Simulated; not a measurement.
Run report: C2H10BN, geometry relaxation (part 2 of 2)

C2H10BN; RKS B3LYP-D4/6-31G*. The input holds or restrains some coordinates. It belongs to a series of runs on one base structure; here: pulled along the bonds that form and break, towards end A.

Geometry of the input (Å):
```
B  0.0000  0.0000  0.0000
H  0.0000  0.0000  1.5400
C  1.3856  0.0000  -0.8000
H  1.7152  -1.0462  -0.9702
H  1.2491  0.5080  -1.7774
H  2.1552  0.5381  -0.2082
C  -1.3856  0.0000  -0.8000
H  -1.9458  -0.9305  -0.5708
H  -1.9898  0.8797  -0.4946
H  -1.1839  0.0508  -1.8903
N  0.0829  1.7537  0.5833
H  0.4765  1.9752  1.5423
H  -0.2631  2.5370  -0.0414
H  0.0424  0.8968  1.5631
```

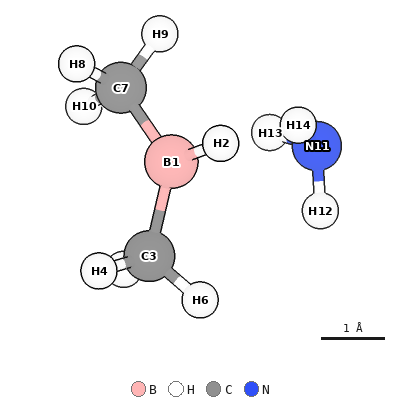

**Figure 1.** The geometry at step 9 of the log (ball-and-stick view, seen at a tilt; atoms are numbered from 1 in the order of the input).

## Trajectory as extended XYZ, continued
```
14
Properties=species:S:1:pos:R:3:forces:R:3 step=3 energy=-4400.24519
B     0.0011   -0.2646    0.0374    0.4326   3.4928   0.3775
H    -0.0003   -0.3385    1.3509   -0.0134  -1.2438  -1.7572
C     1.3809   -0.0246   -0.7842   -0.4320  -0.8228   0.4588
H     1.7291   -1.0456   -0.9799    0.6603  -0.0926  -0.4091
H     1.2459    0.4993   -1.7618   -0.1442  -0.4177   0.6421
H     2.1492    0.5270   -0.2136   -0.2636  -0.4582  -0.1228
C    -1.3795   -0.0192   -0.7847    0.5685  -0.8853   0.3162
H    -1.9583   -0.9269   -0.5800   -0.6448   0.0649  -0.3261
H    -1.9828    0.8663   -0.4931    0.3377  -0.5380   0.1631
H    -1.1859    0.0485   -1.8772   -0.1197  -0.1033   0.5107
N     0.1094    1.9752    0.7221    0.4847  -3.3067   0.9019
H     0.5448    2.0951    1.5675    3.7105   5.4541   1.5092
H    -0.2815    2.5597   -0.0066   -0.6696  -0.1030   1.4296
H    -0.0333    1.2109    1.4791   -3.9070  -1.0405  -3.6938
14
Properties=species:S:1:pos:R:3:forces:R:3 step=4 energy=-4401.74261
B     0.0009   -0.3658    0.0264    0.4272   3.6500  -1.0928
H     0.0208   -0.4803    1.2252   -0.0947  -1.0210  -0.1333
C     1.3740   -0.0531   -0.7782   -0.4739  -0.7162   0.2776
H     1.7563   -1.0562   -0.9959    0.6462  -0.1530  -0.3729
H     1.2381    0.4826   -1.7435   -0.1804  -0.3893   0.4694
H     2.1369    0.5071   -0.2121   -0.2762  -0.4375   0.0494
C    -1.3704   -0.0479   -0.7820    0.4814  -0.8592   0.2711
H    -1.9870   -0.9308   -0.5920   -0.6568  -0.0236  -0.2985
H    -1.9630    0.8443   -0.4829    0.4336  -0.4975   0.2555
H    -1.1896    0.0424   -1.8683   -0.0759  -0.1359   0.2937
N     0.1136    2.0948    0.8068    0.9479  -3.0410   2.8179
H     0.6557    2.2499    1.6249    1.9048   3.7179  -0.5786
H    -0.2940    2.5654    0.0282   -0.3681   0.4007   0.6217
H    -0.1535    1.3101    1.4193   -2.7152  -0.4946  -2.5799
14
Properties=species:S:1:pos:R:3:forces:R:3 step=5 energy=-4403.00434
B     0.0113   -0.3391   -0.0190    0.1714   1.7221  -0.2251
H     0.0230   -0.5619    1.1683   -0.0637  -0.5464  -0.1777
C     1.3836   -0.0960   -0.7855   -0.3270  -0.1681   0.0452
H     1.8073   -1.0792   -1.0280    0.2884  -0.0560  -0.1617
H     1.2296    0.4566   -1.7274    0.0267  -0.2430   0.0994
H     2.1235    0.4698   -0.2024   -0.1218  -0.3109   0.0705
C    -1.3710   -0.0931   -0.7849    0.3170  -0.2498   0.1010
H    -2.0372   -0.9462   -0.6151   -0.2394  -0.0217  -0.1193
H    -1.9315    0.8065   -0.4585    0.2743  -0.3312   0.1630
H    -1.1986    0.0274   -1.8625   -0.1408  -0.1153   0.0103
N     0.0978    2.1958    0.9381   -2.4440  -3.5750   0.2615
H     0.7549    2.4173    1.6124    1.8831   2.1200   0.4096
H    -0.2782    2.6104    0.0813    0.6844  -0.0749   1.1717
H    -0.2759    1.2941    1.3591   -0.3084   1.8500  -1.6485
14
Properties=species:S:1:pos:R:3:forces:R:3 step=6 energy=-4403.59725
B     0.0366   -0.2316   -0.0308   -0.2868   0.2645  -0.1500
H    -0.0305   -0.4862    1.1423    0.2395  -0.3149   0.0202
C     1.4180   -0.1278   -0.7952   -0.0398   0.1255   0.2137
H     1.7421   -1.1409   -1.1003   -0.0107   0.1537   0.0420
H     1.3242    0.4755   -1.7121    0.0624  -0.1554   0.0714
H     2.2249    0.3071   -0.1789   -0.1755  -0.2354  -0.1467
C    -1.3597   -0.1071   -0.7821   -0.0688   0.3723  -0.1259
H    -1.9505   -1.0400   -0.7172    0.1886   0.1465  -0.0010
H    -2.0149    0.6787   -0.3337    0.3356  -0.4171  -0.1046
H    -1.2329    0.1535   -1.8465   -0.1512  -0.1305   0.1400
N    -0.0331    2.2899    1.0566   -1.1686  -1.3451   0.9637
H     0.8681    2.4784    1.4769    0.1100   0.2762  -0.8507
H    -0.2829    2.5571    0.0986    0.7244  -0.3141   0.7553
H    -0.3707    1.3559    1.3983    0.2409   1.5738  -0.8273
14
Properties=species:S:1:pos:R:3:forces:R:3 step=7 energy=-4403.81777
B     0.0294   -0.1618   -0.0160    0.0624  -0.1907  -0.4872
H     0.0138   -0.4272    1.1496   -0.0213  -0.2608   0.1239
C     1.4080   -0.1206   -0.7752    0.1578   0.0967   0.1102
H     1.6659   -1.1458   -1.0928   -0.1146  -0.0260   0.0394
H     1.3790    0.4776   -1.6938    0.0091   0.0177  -0.0102
H     2.2553    0.2114   -0.1608   -0.0512   0.0074  -0.0181
C    -1.3435   -0.0710   -0.7911   -0.2041   0.0806   0.2340
H    -1.8477   -1.0523   -0.7798    0.1243   0.0006   0.0202
H    -2.0541    0.5974   -0.2792    0.0203  -0.0408  -0.0548
H    -1.2717    0.2466   -1.8366    0.0671   0.0119  -0.0222
N    -0.1129    2.3322    1.1342   -0.6332  -0.3726   0.6048
H     0.8723    2.4394    1.2808    0.7081  -0.0850   0.2370
H    -0.2685    2.4645    0.1565   -0.2969   0.1230  -0.8116
H    -0.3866    1.3722    1.3800    0.1721   0.6380   0.0346
14
Properties=species:S:1:pos:R:3:forces:R:3 step=8 energy=-4403.84734
B     0.0344   -0.1533   -0.0281   -0.0556   0.4180   0.1442
H    -0.0043   -0.3871    1.1436    0.0895  -0.4279   0.1303
C     1.4224   -0.1067   -0.7593   -0.1583  -0.2024  -0.1830
H     1.6177   -1.1489   -1.0674    0.0691  -0.0383  -0.0119
H     1.4143    0.4756   -1.6888    0.0245   0.0436   0.0305
H     2.2767    0.1885   -0.1461    0.0278   0.0441   0.0891
C    -1.3453   -0.0432   -0.7751    0.1571  -0.1593  -0.3392
H    -1.7628   -1.0608   -0.8333   -0.0422  -0.0474  -0.0224
H    -2.1061    0.5477   -0.2553    0.0099   0.0314   0.0825
H    -1.2495    0.3209   -1.8066   -0.1104   0.0185   0.0311
N    -0.0866    2.3386    1.1309   -0.0940  -0.4776   0.1097
H     0.9352    2.3226    1.1312   -0.1980  -0.0187  -0.0511
H    -0.4003    2.4563    0.1661    0.0723  -0.0314   0.1907
H    -0.4071    1.4123    1.4640    0.2083   0.8473  -0.2004
14
Properties=species:S:1:pos:R:3:forces:R:3 step=9 energy=-4403.85272
B     0.0138   -0.1317   -0.0218   -0.0904  -0.1113   0.1044
H    -0.0379   -0.4174    1.1471    0.0614  -0.2207  -0.0306
C     1.4094   -0.1073   -0.7382   -0.0305  -0.0279  -0.0703
H     1.6067   -1.1473   -1.0560    0.0025   0.0228   0.0147
H     1.4255    0.4959   -1.6543    0.0316   0.0091   0.0114
H     2.2506    0.1760   -0.0986    0.0369   0.0177   0.0217
C    -1.3537   -0.0580   -0.7975    0.0508   0.0353  -0.1724
H    -1.7416   -1.0877   -0.8903    0.0409   0.0403   0.0114
H    -2.1343    0.4954   -0.2612   -0.0075  -0.0105   0.0092
H    -1.2653    0.3451   -1.8159   -0.0712  -0.0147   0.0581
N    -0.0486    2.3545    1.1485    0.3845  -0.6887  -0.2697
H     0.9799    2.3602    1.0160   -0.7433  -0.0348   0.1149
H    -0.4633    2.4859    0.2152    0.1329  -0.0895   0.4659
H    -0.3027    1.3990    1.4827    0.2012   1.0728  -0.2688
14
Properties=species:S:1:pos:R:3:forces:R:3 step=10 energy=-4403.86970
B    -0.0048   -0.1338   -0.0205   -0.0186   0.0553  -0.2590
H    -0.0739   -0.4050    1.1405    0.0060  -0.3188   0.1578
C     1.4031   -0.1220   -0.7177    0.0421   0.0120  -0.0059
H     1.6129   -1.1653   -1.0126   -0.0024   0.0014  -0.0056
H     1.4407    0.4704   -1.6410    0.0019  -0.0194   0.0272
H     2.2336    0.1740   -0.0660   -0.0171  -0.0044  -0.0042
C    -1.3566   -0.0356   -0.8255   -0.0083   0.0484   0.0761
H    -1.7170   -1.0674   -0.9715    0.0016  -0.0196  -0.0095
H    -2.1557    0.4684   -0.2655    0.0005  -0.0308  -0.0331
H    -1.2773    0.4181   -1.8210    0.0208  -0.0038   0.0219
N    -0.0232    2.3553    1.1437    0.0062  -0.7609   0.1925
H     0.9572    2.4441    0.8739   -0.1079   0.0124  -0.0153
H    -0.5755    2.3476    0.2860    0.0465   0.0919   0.0917
H    -0.1247    1.4138    1.5728    0.0288   0.9363  -0.2344
14
Properties=species:S:1:pos:R:3:forces:R:3 step=11 energy=-4403.88025
B     0.0021   -0.1345   -0.0158    0.0034   0.0711  -0.2067
H    -0.0620   -0.4056    1.1461    0.0055  -0.3143   0.1531
C     1.4107   -0.1295   -0.7150   -0.0126  -0.0043   0.0097
H     1.6122   -1.1721   -1.0174   -0.0017  -0.0027   0.0012
H     1.4518    0.4674   -1.6339    0.0058   0.0047  -0.0040
H     2.2427    0.1557   -0.0615    0.0047   0.0021   0.0057
C    -1.3494   -0.0333   -0.8167   -0.0305   0.0146   0.0364
H    -1.6955   -1.0662   -0.9892    0.0116  -0.0231  -0.0174
H    -2.1599    0.4458   -0.2530    0.0079  -0.0070  -0.0076
H    -1.2700    0.4423   -1.8012    0.0113   0.0043  -0.0074
N    -0.0090    2.3582    1.1448   -0.1245  -0.6897   0.2865
H     0.9470    2.3792    0.8022    0.1029   0.0138  -0.0122
H    -0.6177    2.4391    0.3357   -0.0829   0.0564  -0.0450
H    -0.1642    1.4161    1.5507    0.0989   0.8741  -0.1922
14
Properties=species:S:1:pos:R:3:forces:R:3 step=12 energy=-4403.86050 accepted=F
B    -0.0043   -0.1377   -0.0080    0.0303   0.1177  -0.2366
H    -0.0748   -0.4124    1.1513   -0.0116  -0.3138   0.1907
C     1.4130   -0.1420   -0.6948   -0.0330   0.0005   0.0197
H     1.6112   -1.1849   -0.9973   -0.0008  -0.0053   0.0002
H     1.4708    0.4577   -1.6113   -0.0013  -0.0007  -0.0028
H     2.2393    0.1350   -0.0300   -0.0020  -0.0021  -0.0010
C    -1.3461   -0.0264   -0.8214   -0.0955  -0.0765  -0.0420
H    -1.6537   -1.0636   -1.0588    0.0383   0.1034   0.0042
H    -2.1837    0.3966   -0.2499    0.0648  -0.0185  -0.0421
H    -1.2598    0.5014   -1.7811   -0.0079  -0.0327   0.0641
N     0.0401    2.3605    1.1437   -0.3994  -0.4410  -0.7116
H     0.9289    2.3391    0.6147   -0.6571   0.0074   0.3046
H    -0.7398    2.5210    0.4641    0.9359  -0.1903   0.6893
H    -0.1022    1.4183    1.5546    0.1392   0.8519  -0.2364
14
Properties=species:S:1:pos:R:3:forces:R:3 step=13 energy=-4403.88321
B    -0.0029   -0.1361   -0.0107    0.0228   0.0731  -0.2062
H    -0.0687   -0.4137    1.1499   -0.0041  -0.2968   0.1552
C     1.4098   -0.1339   -0.7041   -0.0104   0.0090   0.0025
H     1.6100   -1.1761   -1.0086   -0.0028  -0.0007   0.0025
H     1.4589    0.4663   -1.6212    0.0009  -0.0067   0.0119
H     2.2394    0.1463   -0.0447   -0.0050  -0.0019  -0.0031
C    -1.3495   -0.0330   -0.8178   -0.0491  -0.0319  -0.0261
H    -1.6726   -1.0697   -1.0253    0.0279   0.0476  -0.0037
H    -2.1751    0.4147   -0.2502    0.0183  -0.0062  -0.0126
H    -1.2667    0.4707   -1.7895   -0.0010  -0.0169   0.0359
N     0.0172    2.3599    1.1440   -0.1835  -0.6201  -0.0110
H     0.9449    2.3607    0.7179   -0.1326   0.0034   0.0487
H    -0.6677    2.4923    0.3940    0.2023  -0.0252   0.2069
H    -0.1382    1.4144    1.5421    0.1165   0.8735  -0.2009
14
Properties=species:S:1:pos:R:3:forces:R:3 step=14 energy=-4403.88590
B    -0.0086   -0.1390   -0.0050    0.0091   0.0787  -0.1633
H    -0.0770   -0.4143    1.1574   -0.0083  -0.2924   0.1269
C     1.4053   -0.1401   -0.6941    0.0082   0.0025   0.0044
H     1.6027   -1.1812   -1.0032   -0.0004  -0.0052   0.0015
H     1.4602    0.4644   -1.6076   -0.0011   0.0000  -0.0052
H     2.2335    0.1343   -0.0307   -0.0021  -0.0024  -0.0005
C    -1.3515   -0.0321   -0.8176   -0.0058  -0.0012   0.0019
H    -1.6500   -1.0648   -1.0682    0.0024  -0.0042  -0.0038
H    -2.1892    0.3816   -0.2440   -0.0026  -0.0022  -0.0013
H    -1.2666    0.5059   -1.7692   -0.0004   0.0034  -0.0061
N     0.0274    2.3628    1.1326   -0.0741  -0.6512   0.2465
H     0.9331    2.3821    0.6696   -0.0014   0.0045  -0.0028
H    -0.6867    2.4878    0.4189   -0.0021   0.0008   0.0048
H    -0.0939    1.4153    1.5369    0.0787   0.8689  -0.2031
```

## Summary

- outcome: converged under the restraints of the input
- total energy: −4403.8861 eV
- mean-field energy: −4403.5658 eV
- largest force (length of the vector) at the end, held atoms and coordinates included: 0.896 eV/Å
- wall time: 56 s
- peak memory: 0.16 GiB

Hardware: one thread of Arm Neoverse V1. The host was shared, and the program was a development build.
